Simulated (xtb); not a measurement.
# [CoCl4]− (SMILES [Cl][Co-]([Cl])([Cl])[Cl]) at GFN1-xTB

Aim: the vertical ionisation energy of [CoCl4]− at GFN1-xTB, from 2 runs. 

Program for the calculation: xtb 6.7.1.

2 further runs of the same task are left out: 2 set aside as unsound or not needed.

### 1 The molecule

[CoCl4]−: 5 atoms, total charge -1, spin state quintet. As SMILES, `[Cl][Co-]([Cl])([Cl])[Cl]`. The shape comes from GFN2-xTB, which is rough for such elements, and wasn't checked as a minimum.

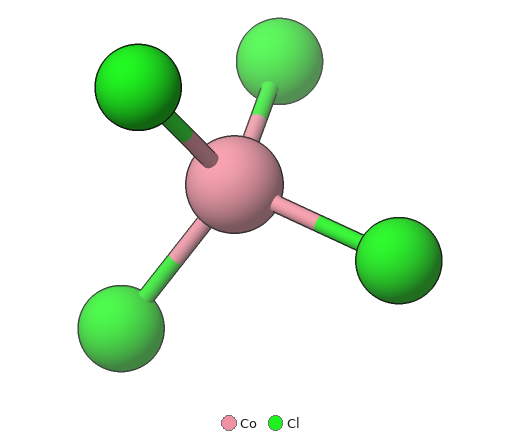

Viewed from a chosen angle; cobalt pink, chlorine green.

### 2 Energy and forces at GFN1-xTB

Input file .CHRG:

```
-1
```

Input file .UHF:

```
4
```

Input file in.coord:

```
$coord angs
     0.0006200    -0.0004300     0.0003100  Co
     0.0096200    -0.0165600     2.1696600  Cl
     2.0420100     0.0106300    -0.7335300  Cl
    -1.0299300     1.7737500    -0.7041400  Cl
    -1.0223200    -1.7673900    -0.7323100  Cl
$end
```

On the command line:

```sh
xtb in.coord --json --gfn1 --grad | tee run.log
```

The log of the run:

```text
* xtb version 6.7.1
   ID    Z sym.   atoms
    1   27 Co     1
    2   17 Cl     2-5

           -------------------------------------------------
          |                Calculation Setup                |
           -------------------------------------------------

          program call               : xtb in.coord --json --gfn1 --grad
          coordinate file            : in.coord
          omp threads                :                     1

########################################################################
[WARNING] Please study the warnings concerning your input carefully
-1- prog_main_parseArguments: The use of '--gfn1' is discouraged, please use '--gfn 1' next time
########################################################################

           -------------------------------------------------
          |                 G F N 1 - x T B                 |
           -------------------------------------------------

      * Hamiltonian:
        H0-scaling (s, p, d)           1.850000    2.250000    2.000000
        zeta-weighting                 0.000000
      * Dispersion:
        s8                             2.400000
        a1                             0.630000
        a2                             5.000000
        s9                             0.000000
      * Repulsion:
        kExp                           1.500000
        rExp                           1.000000
      * Coulomb:
        alpha                          2.000000
        third order                    atomic
        anisotropic                    false
      * Halogen bond correction:
        rad-scale                      1.300000
        damping                        0.440000

          ...................................................
          :                      SETUP                      :
          :.................................................:
          :  # basis functions                  50          :
          :  # atomic orbitals                  45          :
          :  # shells                           15          :
          :  # electrons                        38          :
          :  # halogen bonds                     0          :
          :  max. iterations                   250          :
          :  Hamiltonian                  GFN1-xTB          :
          :  restarted?                      false          :
          :  GBSA solvation                  false          :
          :  PC potential                    false          :
          :  electronic temp.          300.0000000     K    :
          :  accuracy                    1.0000000          :
          :  -> integral cutoff          0.2500000E+02      :
          :  -> integral neglect         0.1000000E-07      :
          :  -> SCF convergence          0.1000000E-05 Eh   :
          :  -> wf. convergence          0.2000000E-04 e    :
          :  Broyden damping             0.4000000          :
          :  net charge                         -1          :
          :  unpaired electrons                  4          :
          ...................................................

 iter      E             dE          RMSdq      gap      omega  full diag
   1    -20.8002081 -0.208002E+02  0.961E+00    9.31       0.0  T
   2    -20.6934346  0.106773E+00  0.936E+00    9.79       1.0  T
   3    -20.8080286 -0.114594E+00  0.492E+00    9.21       1.0  T
   4    -20.8497726 -0.417439E-01  0.347E-01    9.37       1.0  T
   5    -20.8503569 -0.584368E-03  0.233E-02    9.40       1.9  T
   6    -20.8503543  0.266804E-05  0.295E-02    9.40       1.5  T
   7    -20.8503578 -0.357014E-05  0.359E-04    9.40     124.7  T
   8    -20.8503578  0.866045E-10  0.326E-04    9.40     137.2  T
   9    -20.8503578 -0.376392E-09  0.107E-05    9.40    4193.3  T
  10    -20.8503578  0.142109E-13  0.525E-08    9.40  100000.0  T

   *** convergence criteria satisfied after 10 iterations ***

         #    Occupation            Energy/Eh            Energy/eV
      -------------------------------------------------------------
         1        2.0000           -0.7657049             -20.8359
       ...           ...                  ...                  ...
        15        2.0000           -0.3345280              -9.1030
        16        2.0000           -0.3345223              -9.1028
        17        1.5002           -0.2952914              -8.0353
        18        1.4998           -0.2952897              -8.0352
        19        1.0000           -0.2724658              -7.4142
        20        1.0000           -0.2724422              -7.4135
        21        1.0000           -0.2724285              -7.4132 (HOMO)
        22                          0.0731075               1.9894 (LUMO)
        23                          0.1000031               2.7212
        24                          0.1000175               2.7216
        25                          0.1000272               2.7219
        26                          0.1099026               2.9906
       ...                                ...                  ...
        45                          0.6610359              17.9877
      -------------------------------------------------------------
                  HL-Gap            0.3455360 Eh            9.4025 eV
             Fermi-level           -0.1974755 Eh           -5.3736 eV

 SCC (total)                   0 d,  0 h,  0 min,  0.016 sec
 SCC setup                      ...        0 min,  0.000 sec (  0.531%)
 Dispersion                     ...        0 min,  0.000 sec (  0.153%)
 classical contributions        ...        0 min,  0.000 sec (  0.077%)
 integral evaluation            ...        0 min,  0.004 sec ( 24.942%)
 iterations                     ...        0 min,  0.005 sec ( 31.376%)
 molecular gradient             ...        0 min,  0.007 sec ( 41.310%)
 printout                       ...        0 min,  0.000 sec (  1.536%)

         :::::::::::::::::::::::::::::::::::::::::::::::::::::
         ::                     SUMMARY                     ::
         :::::::::::::::::::::::::::::::::::::::::::::::::::::
         :: total energy             -20.843541169381 Eh    ::
         :: gradient norm              0.004035223651 Eh/a0 ::
         :: HOMO-LUMO gap              9.402513725092 eV    ::
         ::.................................................::
         :: SCC energy               -20.850357824903 Eh    ::
         :: -> electrostatic           0.082980256174 Eh    ::
         :: repulsion energy           0.009934761557 Eh    ::
         :: dispersion energy         -0.003118106035 Eh    ::
         :: halogen bond corr.         0.000000000000 Eh    ::
         :: add. restraining           0.000000000000 Eh    ::
         :: total charge              -1.000000000108 e     ::
         :::::::::::::::::::::::::::::::::::::::::::::::::::::

           -------------------------------------------------
          |                Property Printout                |
           -------------------------------------------------

    * Orbital Energies and Occupations

         #    Occupation            Energy/Eh            Energy/eV
      -------------------------------------------------------------
         1        2.0000           -0.7657049             -20.8359
       ...           ...                  ...                  ...
         9        2.0000           -0.3554610              -9.6726
        10        2.0000           -0.3554545              -9.6724
        11        2.0000           -0.3554407              -9.6720
        12        2.0000           -0.3535284              -9.6200
        13        2.0000           -0.3535246              -9.6199
        14        2.0000           -0.3345449              -9.1034
        15        2.0000           -0.3345280              -9.1030
        16        2.0000           -0.3345223              -9.1028
        17        1.5002           -0.2952914              -8.0353
        18        1.4998           -0.2952897              -8.0352
        19        1.0000           -0.2724658              -7.4142
        20        1.0000           -0.2724422              -7.4135
        21        1.0000           -0.2724285              -7.4132 (HOMO)
        22                          0.0731075               1.9894 (LUMO)
        23                          0.1000031               2.7212
        24                          0.1000175               2.7216
        25                          0.1000272               2.7219
        26                          0.1099026               2.9906
        27                          0.1099062               2.9907
        28                          0.1099131               2.9909
        29                          0.1106632               3.0113
        30                          0.1106635               3.0113
        31                          0.1110199               3.0210
        32                          0.1110267               3.0212
       ...                                ...                  ...
        45                          0.6610359              17.9877
      -------------------------------------------------------------
                  HL-Gap            0.3455360 Eh            9.4025 eV
             Fermi-level           -0.1974755 Eh           -5.3736 eV

  Mulliken/CM5 charges         n(s)   n(p)   n(d)
     1Co    0.31662  0.49898   0.253  1.071  7.360
     2Cl   -0.32925 -0.37483   1.900  5.440 -0.011
     3Cl   -0.32920 -0.37479   1.900  5.440 -0.011
     4Cl   -0.32909 -0.37468   1.900  5.440 -0.011
     5Cl   -0.32908 -0.37468   1.900  5.440 -0.011

Wiberg/Mayer (AO) data.
largest (>0.10) Wiberg bond orders for each atom

 ---------------------------------------------------------------------------
     #   Z sym  total        # sym  WBO       # sym  WBO       # sym  WBO
 ---------------------------------------------------------------------------
     1  27 Co   3.695 --     5 Cl   0.924     3 Cl   0.924     4 Cl   0.924
                             2 Cl   0.924
     2  17 Cl   1.029 --     1 Co   0.924
     3  17 Cl   1.029 --     1 Co   0.924
     4  17 Cl   1.029 --     1 Co   0.924
     5  17 Cl   1.029 --     1 Co   0.924
 ---------------------------------------------------------------------------

Topologies differ in total number of bonds
Writing topology from bond orders to xtbtopo.mol

 dipole moment from electron density (au)
     X       Y       Z
   0.0009  -0.0010   0.0002  total (Debye):    0.003

           -------------------------------------------------
          | TOTAL ENERGY              -20.843541169381 Eh   |
          | GRADIENT NORM               0.004035223651 Eh/α |
          | HOMO-LUMO GAP               9.402513725092 eV   |
           -------------------------------------------------

------------------------------------------------------------------------
------------------------------------------------------------------------
 total:
 * wall-time:     0 d,  0 h,  0 min,  0.025 sec
 *  cpu-time:     0 d,  0 h,  0 min,  0.025 sec
 * ratio c/w:     1.000 speedup
 SCF:
 * wall-time:     0 d,  0 h,  0 min,  0.016 sec
 *  cpu-time:     0 d,  0 h,  0 min,  0.016 sec
 * ratio c/w:     1.000 speedup
```

Standard error:

```text
normal termination of xtb
```

Run time: 0.056 s. Hardware: 1 thread of Intel Xeon Platinum 8259CL at 2.50GHz (Skylake/Cascade Lake), shared host.

[end of part 1 of 2]
